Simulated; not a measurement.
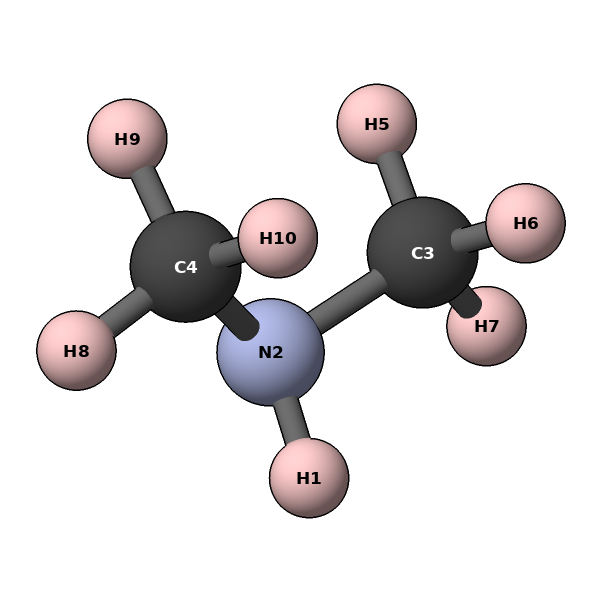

The questions are on Mulliken charges. Computed geometry: PBE0-D4/def2-TZVP optimisation. Method: RKS PBE0-D4/def2-TZVP.

Which atom carries the highest charge (most positive or least negative)?

Answer. H1 (0.20 e).

And the lowest?

Answer. N2 (−0.32 e).

List the Mulliken charges.

```csv
atom,value (e)
H1,0.20
N2,−0.32
C3,−0.28
C4,−0.28
H5,0.12
H6,0.10
H7,0.13
H8,0.13
H9,0.12
H10,0.10
```

Mulliken values depend strongly on the basis set and can even reverse the polarity of a bond.

The PBE0-D4/def2-TZVP relaxation behind this (10 atoms in its input) needed 5.5 s (wall time) on 4 threads of Intel Xeon Platinum 8488C. The host was shared with other jobs. The program was a development build.
